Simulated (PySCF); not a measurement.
**Run report: C₂H₁₁NPSi (charge +1), excited-state calculation**

The run: excited-state calculation of C₂H₁₁NPSi, charge +1, SMILES CN(C)[SiH2][PH3+]. Method and program: TDDFT PBE0/def2-SVPD, vertical, gas phase, core orbitals frozen in the response (PySCF 2.14.0).

The geometry comes from this level: GFN2-xTB.

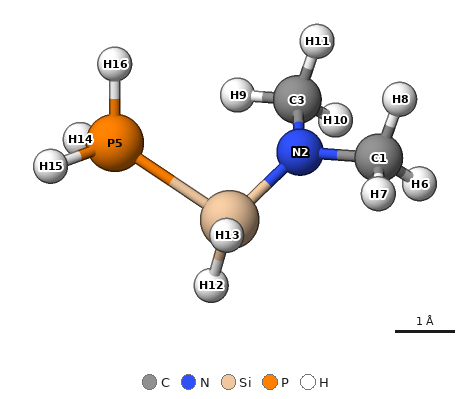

*The input geometry (ball-and-stick view, seen at a tilt; atoms are numbered from 1 in the order of the input).*

Bond lengths as drawn: C–H 1.09 Å, C–N 1.45 to 1.46 Å, H–P 1.38 Å, H–Si 1.46 to 1.47 Å, N–Si 1.70 Å and P–Si 2.38 Å.

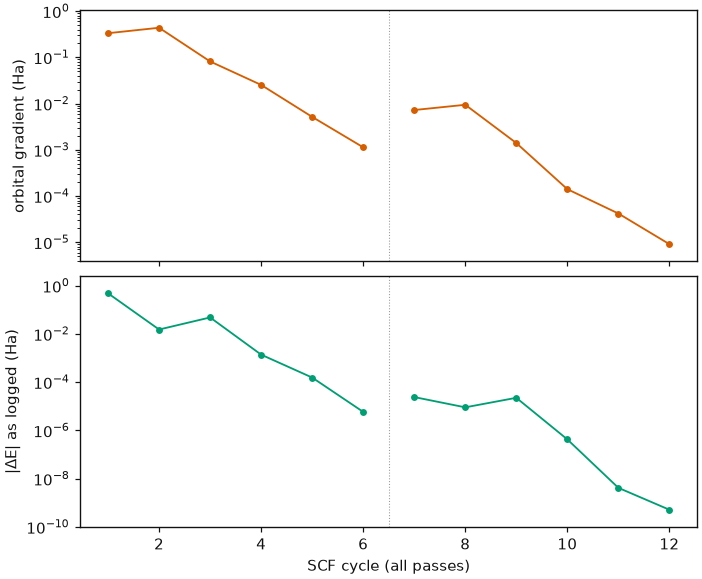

*Convergence of the self-consistent field: orbital gradient and size of the energy change against the SCF cycle. The dotted line marks the change from a coarse to the final integration grid.*

The first 6 cycles use a coarse grid, the final grid takes over at cycle 7, and the field converges after 12 cycles in all.

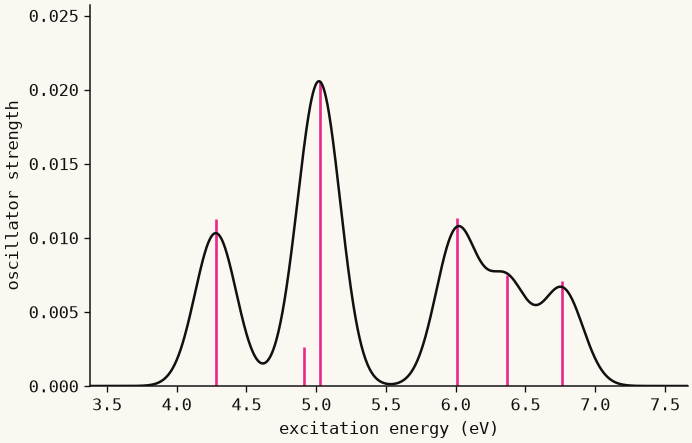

*Computed excitations as sticks (degenerate states added up, dark ones marked on the axis), with a Gaussian envelope of 0.35 eV full width at half maximum, scaled to the tallest.*

Of the 6 states the lowest lies at 4.28 eV (f = 0.011); the strongest line is at 5.03 eV, or 246 nm (f = 0.021).

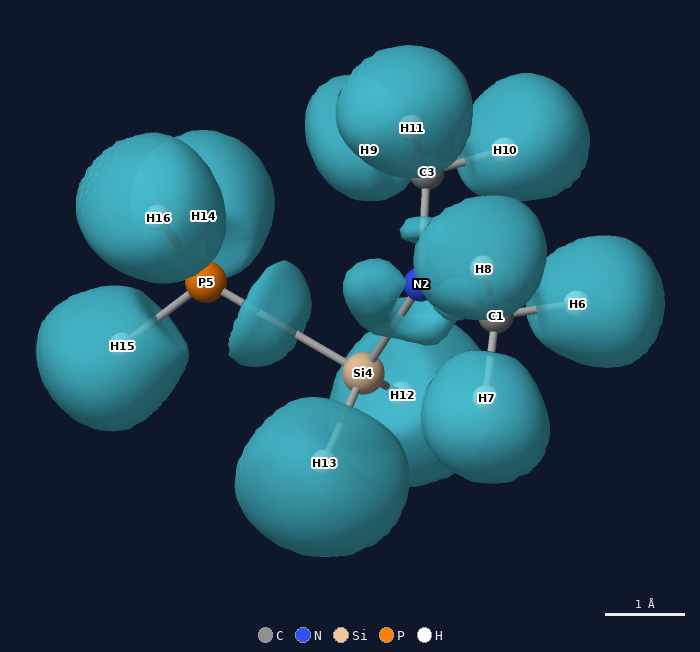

*Isosurface of the ELF at 0.85 (cyan), seen at a tilt. Only the valence region is drawn (cores and ρ < 0.01 e/Å³ removed).*

Along the contacts the grid gives the following. C–N (1.45 Å): the ELF peaks at about 0.95 between the atoms, which marks localised, shared-pair bonding. Si–N (1.70 Å): the ELF peaks at about 0.90 between the atoms, which marks a polar covalent bond.

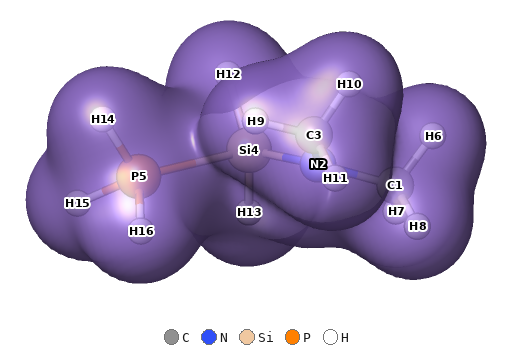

*Isosurface of the electron density at 0.05 e/Å³ (purple), seen from the side.*

At this value the surface is in one piece. On the grid the lowest density along these lines, outside the cores, is 1.8 e/Å³ (C–N, 1.45 Å), 0.97 e/Å³ (Si–N, 1.70 Å), 0.45 e/Å³ (Si–P, 2.38 Å) and 1.9 e/Å³ (C–H, 1.09 Å).

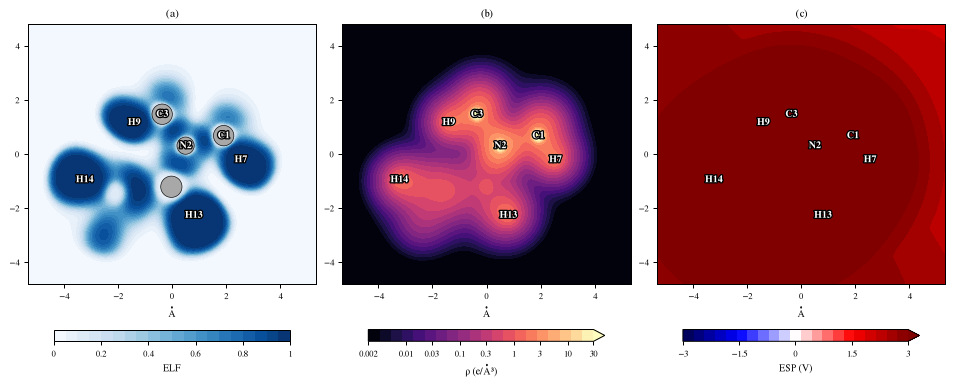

*(a) electron localisation function; (b) electron density; (c) electrostatic potential on the plane of atoms N2, C1 and H7. Grey discs, where drawn, cover atomic cores.*

The potential has no marked negative region in this plane.

The input that produced these results follows, with the program's output.

## The input
```
{"job": {"kind": "uv", "xc": "PBE0", "basis": "def2-SVPD", "nstates": 6, "ntriplets": 2}, "charge": 1, "multiplicity": 1}
C     -1.933047     0.830473    -0.639983
N     -0.722823     0.208840    -0.121704
C     -0.769499     0.050928     1.321213
Si     0.345795    -0.644519    -1.128086
P      2.363723    -0.416917     0.111508
H     -2.805034     0.197744    -0.464569
H     -1.840883     1.007729    -1.707451
H     -2.090813     1.784658    -0.136603
H      0.157695    -0.393480     1.688923
H     -1.602014    -0.586806     1.624554
H     -0.900700     1.028132     1.788744
H      0.325314    -2.107310    -1.259630
H      0.630030     0.126829    -2.330655
H      2.709317    -1.354676     1.060808
H      3.511990    -0.454214    -0.648685
H      2.613350     0.731532     0.830204
```

The first line tells a small driver script what to run in PySCF; the rest is the geometry in Å.

Run as:
```bash
OMP_NUM_THREADS=1 python <driver script> task.json out
```

## The program's output
```
coarse grid: 13304 points
cycle   1  E = -767.3430984562  dE =  4.817e-01  |g| = 3.331e-01  |ddm| = 5.055e+00
cycle   2  E = -767.3279095642  dE =  1.519e-02  |g| = 4.370e-01  |ddm| = 1.190e+00
cycle   3  E = -767.3760525154  dE = -4.814e-02  |g| = 8.155e-02  |ddm| = 6.175e-01
cycle   4  E = -767.3774310326  dE = -1.379e-03  |g| = 2.536e-02  |ddm| = 1.286e-01
cycle   5  E = -767.3775856866  dE = -1.547e-04  |g| = 5.157e-03  |ddm| = 4.187e-02
cycle   6  E = -767.3775915244  dE = -5.838e-06  |g| = 1.134e-03  |ddm| = 1.006e-02
final grid: 116352 points
cycle   7  E = -767.4644002358  dE = -2.404e-05  |g| = 7.261e-03  |ddm| = 8.377e-02
cycle   8  E = -767.4643912170  dE =  9.019e-06  |g| = 9.428e-03  |ddm| = 2.078e-02
cycle   9  E = -767.4644136529  dE = -2.244e-05  |g| = 1.403e-03  |ddm| = 1.148e-02
cycle  10  E = -767.4644140758  dE = -4.229e-07  |g| = 1.410e-04  |ddm| = 1.480e-03
cycle  11  E = -767.4644140800  dE = -4.144e-09  |g| = 4.199e-05  |ddm| = 3.130e-04
cycle  12  E = -767.4644140805  dE = -5.120e-10  |g| = 9.116e-06  |ddm| = 9.369e-05
converged SCF energy = -767.4644140805

Static polarisability (au): isotropic 79.736, principal 66.449 77.502 95.256

Singlet excitations
state   eV       nm        f      main configurations
  1   4.2799    289.7   0.01128   H->L 0.99
  2   4.9098    252.5   0.00260   H->L+1 0.54, H->L+2 0.45
  3   5.0306    246.5   0.02057   H->L+2 0.53, H->L+1 0.45
  4   6.0073    206.4   0.01135   H->L+3 0.97
  5   6.3672    194.7   0.00751   H->L+4 0.94
  6   6.7647    183.3   0.00709   H->L+5 0.94

Triplet excitations (Tamm-Dancoff, eV): 4.0305 4.7194
```

## Key numbers

- outcome: converged
- total energy: −767.464414 hartree
- HOMO: −11.00 eV
- LUMO: −5.48 eV
- mean polarisability: 79.74 a.u.
- lowest singlet excitation: 4.28 eV
- hardware: 1 CPU thread, shared host
- wall time: 29 s
- peak memory: 0.82 GiB

Hardware used: one thread of Arm Neoverse V1. The machine was shared with other jobs.
